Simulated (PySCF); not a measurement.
## Single-point calculation, with input and output: CdN

CdN, multiplicity 4, computed with UHF/sbkjc, mp2 (PySCF 2.14.0).

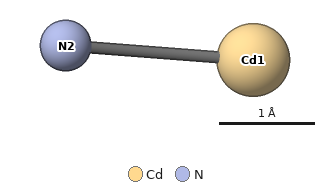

*The structure as given in the input (ball-and-stick view, seen at a tilt; atoms are numbered from 1 in the order of the input). Sticks mark near contacts.*

Bond lengths as drawn: Cd–N 2.06 Å.

### The input
```python
from pyscf import gto, scf, mp

mol = gto.M(
    atom='Cd 0 0 0; N 0 0 2.055',
    basis='sbkjc',
    ecp={'Cd': 'sbkjc', 'N': 'sbkjc'},
    charge=0,
    spin=3,
    verbose=4,
)
mf = scf.UHF(mol)
mf.kernel()
mp.MP2(mf, frozen=1).kernel()
mf.dip_moment()
print('orbital energies (hartree):', [e[max(0, n-3):n+3].round(4) for e, n in zip(mf.mo_energy, mol.nelec)])
```

Run on 1 CPU thread, shared host.

Run as:
```bash
python input.py
```

### Output
```
PySCF version 2.14.0

[INPUT] verbose = 4
[INPUT] num. atoms = 2
[INPUT] num. electrons = 25
[INPUT] charge = 0
[INPUT] spin (= nelec alpha-beta = 2S) = 3
[INPUT] symmetry False subgroup None
[INPUT] Mole.unit = angstrom
[INPUT] Symbol           X                Y                Z      unit          X                Y                Z       unit  Magmom
[INPUT]  1 Cd     0.000000000000   0.000000000000   0.000000000000 AA    0.000000000000   0.000000000000   0.000000000000 Bohr   0.0
[INPUT]  2 N      0.000000000000   0.000000000000   2.055000000000 AA    0.000000000000   0.000000000000   3.883387185981 Bohr   0.0

nuclear repulsion = 25.750715859854
number of shells = 15
number of NR pGTOs = 73
number of NR cGTOs = 39
basis = sbkjc
ecp = {'Cd': 'sbkjc', 'N': 'sbkjc'}

******** <class 'pyscf.scf.uhf.UHF'> ********
method = UHF
initial guess = minao
damping factor = 0
level_shift factor = 0
DIIS = <class 'pyscf.scf.diis.CDIIS'>
diis_start_cycle = 1
diis_space = 8
diis_damp = 0
SCF conv_tol = 1e-09
SCF conv_tol_grad = None
SCF max_cycles = 50
direct_scf = True
direct_scf_tol = 1e-13
number electrons alpha = 14  beta = 11
Set gradient conv threshold to 3.16228e-05
init E= -146.516695376722
  alpha nocc = 14  HOMO = 0.530732784736169  LUMO = 0.563564894946272
  beta  nocc = 11  HOMO = 0.147964543863355  LUMO = 0.167258382644598

WARN: HOMO 0.530732784736169 >= LUMO 0.167258382644598

cycle= 1 E= -150.476210152224  delta_E= -3.96  |g|= 6.04  |ddm|= 7.45
  alpha nocc = 14  HOMO = -1.45453551087596  LUMO = -1.25363156023774
  beta  nocc = 11  HOMO = -2.08549749203661  LUMO = -1.99021369442668

WARN: HOMO -1.45453551087596 >= LUMO -1.99021369442668

cycle= 2 E= -154.033610997556  delta_E= -3.56  |g|= 6.47  |ddm|= 9.57
  alpha nocc = 14  HOMO = -0.780552915126759  LUMO = -0.271910399504618
  beta  nocc = 11  HOMO = -1.0487050835055  LUMO = -0.950556766474592

WARN: HOMO -0.780552915126759 >= LUMO -0.950556766474592

cycle= 3 E= -174.416349432405  delta_E= -20.4  |g|= 1.94  |ddm|= 6.29
  alpha nocc = 14  HOMO = -0.145804270487309  LUMO = 0.131212115969352
  beta  nocc = 11  HOMO = -0.286628581951154  LUMO = -0.0971955481566486
  HOMO = -0.145804270487  LUMO = -0.0971955481566  gap/eV = 1.32271
cycle= 4 E= -173.349332705983  delta_E= 1.07  |g|=  1.7  |ddm|= 2.27
  alpha nocc = 14  HOMO = -0.385663181414711  LUMO = 0.0601852207070859
  beta  nocc = 11  HOMO = -0.364632543343035  LUMO = -0.162497572160029
  HOMO = -0.364632543343  LUMO = -0.16249757216  gap/eV = 5.50037
cycle= 5 E= -175.4234520543  delta_E= -2.07  |g|= 0.629  |ddm|= 1.61
  alpha nocc = 14  HOMO = -0.301046504427278  LUMO = 0.162601580829228
  beta  nocc = 11  HOMO = -0.316497340188675  LUMO = 0.0335110093025675
  HOMO = -0.301046504427  LUMO = 0.0335110093026  gap/eV = 9.10377
cycle= 6 E= -175.576117105807  delta_E= -0.153  |g|= 0.0839  |ddm|= 0.743
  alpha nocc = 14  HOMO = -0.279591835387835  LUMO = 0.158400828816642
  beta  nocc = 11  HOMO = -0.298871238033047  LUMO = 0.0285630998505635
  HOMO = -0.279591835388  LUMO = 0.0285630998506  gap/eV = 8.38532
cycle= 7 E= -175.585107333903  delta_E= -0.00899  |g|= 0.0238  |ddm|= 0.188
  alpha nocc = 14  HOMO = -0.285828400915784  LUMO = 0.159001272979318
  beta  nocc = 11  HOMO = -0.306643562831412  LUMO = 0.0322778756742954
  HOMO = -0.285828400916  LUMO = 0.0322778756743  gap/eV = 8.65611
cycle= 8 E= -175.586107291583  delta_E= -0.001  |g|= 0.00858  |ddm|= 0.0672
  alpha nocc = 14  HOMO = -0.285119649541478  LUMO = 0.159472035931941
  beta  nocc = 11  HOMO = -0.305306237265847  LUMO = 0.0342567238167941
  HOMO = -0.285119649541  LUMO = 0.0342567238168  gap/eV = 8.69067
cycle= 9 E= -175.586348031939  delta_E= -0.000241  |g|= 0.00466  |ddm|= 0.038
  alpha nocc = 14  HOMO = -0.284309555883003  LUMO = 0.159347564511269
  beta  nocc = 11  HOMO = -0.305310543070075  LUMO = 0.0357571894810693
  HOMO = -0.284309555883  LUMO = 0.0357571894811  gap/eV = 8.70946
cycle= 10 E= -175.586436770236  delta_E= -8.87e-05  |g|= 0.00317  |ddm|= 0.0221
  alpha nocc = 14  HOMO = -0.282666337847278  LUMO = 0.159251122700205
  beta  nocc = 11  HOMO = -0.303423486237816  LUMO = 0.037127619030664
  HOMO = -0.282666337847  LUMO = 0.0371276190307  gap/eV = 8.70204
cycle= 11 E= -175.586511964404  delta_E= -7.52e-05  |g|= 0.00142  |ddm|= 0.0306
  alpha nocc = 14  HOMO = -0.281539355090096  LUMO = 0.159084586828717
  beta  nocc = 11  HOMO = -0.302103214755044  LUMO = 0.0376456387881765
  HOMO = -0.28153935509  LUMO = 0.0376456387882  gap/eV = 8.68547
cycle= 12 E= -175.58653120902  delta_E= -1.92e-05  |g|= 0.000315  |ddm|= 0.0212
  alpha nocc = 14  HOMO = -0.281325555403596  LUMO = 0.159044007805209
  beta  nocc = 11  HOMO = -0.301863726859875  LUMO = 0.0376446180362713
  HOMO = -0.281325555404  LUMO = 0.0376446180363  gap/eV = 8.67962
cycle= 13 E= -175.586531750195  delta_E= -5.41e-07  |g|= 6.51e-05  |ddm|= 0.00381
  alpha nocc = 14  HOMO = -0.281298787213972  LUMO = 0.159045318512114
  beta  nocc = 11  HOMO = -0.301866807012679  LUMO = 0.0376394648775324
  HOMO = -0.281298787214  LUMO = 0.0376394648775  gap/eV = 8.67875
cycle= 14 E= -175.586531758164  delta_E= -7.97e-09  |g|= 1.28e-05  |ddm|= 0.000333
  alpha nocc = 14  HOMO = -0.281297734705257  LUMO = 0.159046069856248
  beta  nocc = 11  HOMO = -0.301870748382827  LUMO = 0.0376391770787832
  HOMO = -0.281297734705  LUMO = 0.0376391770788  gap/eV = 8.67872
cycle= 15 E= -175.586531758402  delta_E= -2.38e-10  |g|= 2.42e-06  |ddm|= 4.46e-05
  alpha nocc = 14  HOMO = -0.281297676461357  LUMO = 0.159045674985416
  beta  nocc = 11  HOMO = -0.301870732519185  LUMO = 0.0376382998212685
  HOMO = -0.281297676461  LUMO = 0.0376382998213  gap/eV = 8.67869
```

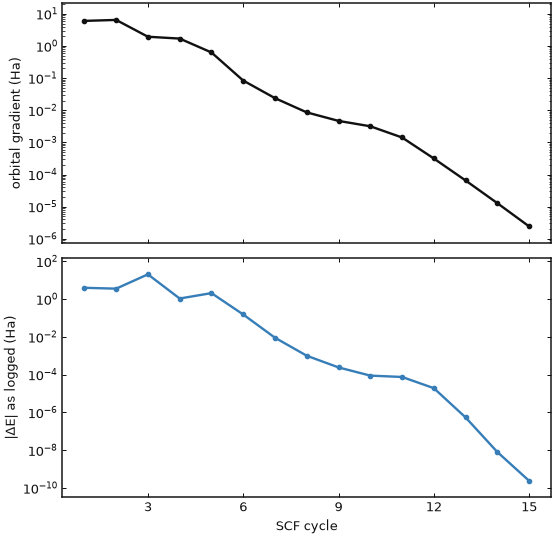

*Convergence of the self-consistent field: orbital gradient and size of the energy change against the SCF cycle.*

The residual falls almost steadily, with no more than small rises.

```
Extra cycle  E= -175.586531758409  delta_E= -6.48e-12  |g|= 1.14e-06  |ddm|= 3.97e-06
converged SCF energy = -175.586531758409  <S^2> = 3.8282791  2S+1 = 4.0389499

******** <class 'pyscf.mp.ump2.UMP2'> ********
nocc = (np.int64(13), np.int64(10)), nmo = (38, 38)
frozen orbitals 1
E(UMP2) = -175.807790156478  E_corr = -0.221258398068859
E(SCS-UMP2) = -175.792859781283  E_corr = -0.206328022874193
E_corr(same-spin) = -0.0682869863174278
E_corr(oppo-spin) = -0.152971411751431
Dipole moment(X, Y, Z, Debye): -0.00000,  0.00000, -1.20425
orbital energies (hartree): [array([-0.5257, -0.5074, -0.2813,  0.0553,  0.0553,  0.1182]), array([-0.7457, -0.6945, -0.3019,  0.0376,  0.0462,  0.0462])]
```

### Key numbers

| quantity | value |
| --- | --- |
| outcome | converged |
| SCF energy | −175.586532 hartree |
| ⟨S²⟩ | 3.828 |
| dipole moment | 1.20 D |
| wall time | 0.77 s |
